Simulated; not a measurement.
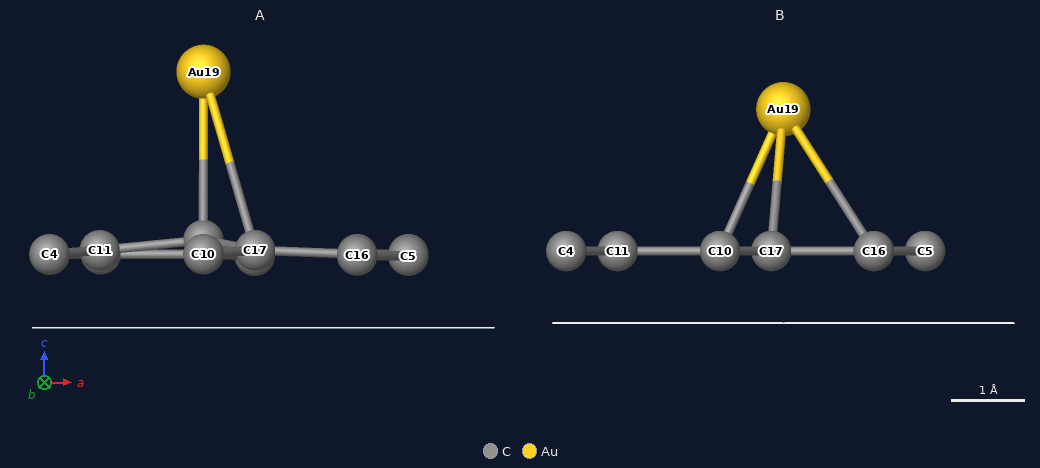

Two geometries of a slab of composition AuC18, drawn at one scale. One is the start of a relaxation, the other its converged end. A ball-and-stick model of the cell of the calculation, outlined in the plane, without the vacuum (origin shifted), seen along the b axis.

Method: DFT PBE, scalar-relativistic, plane waves, PAW. Set-up: plane-wave cutoff 420 eV; k-point mesh 2 × 2 × 1; occupations gaussian; smearing width 0.02 eV; collinear spin; atoms relaxed in a fixed cell; force threshold 0.03 eV/Å; at most 60 steps.

Which geometry has the lower energy?

Structure A is the relaxed one. It is Au on graphene monolayer, set down by a guess. The run was meant to prepare an end point of a later path (adatom hop) calculation, from a guessed geometry; whether the relaxed structure still is that end point isn't judged here. The Au atom moves most relative to the structure's centre: 0.99 Å at 58° to the normal (+c side). Largest moves by element: Au 0.99 Å, C 0.16 Å. The cell doesn't change. Near-neighbour distances that change, for instance: Au–C 2.575 → 3.536 Å, Au–C 2.716 → 3.536 Å, Au–C 2.253 → 2.864 Å, Au–C 2.414 → 2.864 Å. Bond angles that change, for instance: C–C–Au 74.7° → 95.6°, C–C–Au 114.0° → 95.6°, C–C–Au 81.8° → 95.6°. After 7 geometry steps the energy has fallen by 0.976 eV per cell of the calculation. Largest force component: 3.5 eV/Å at the start, 0.0083 eV/Å at the end. Cost: 98 s on 2 threads of Intel(R) Xeon(R) Platinum 8259CL CPU @ 2.50GHz (Skylake/Cascade Lake), on a shared host, peak memory 1.1 GiB.

Limits of the set-up: the periodic images lie only 7.4 Å apart, so the values are limited by the cell's size.
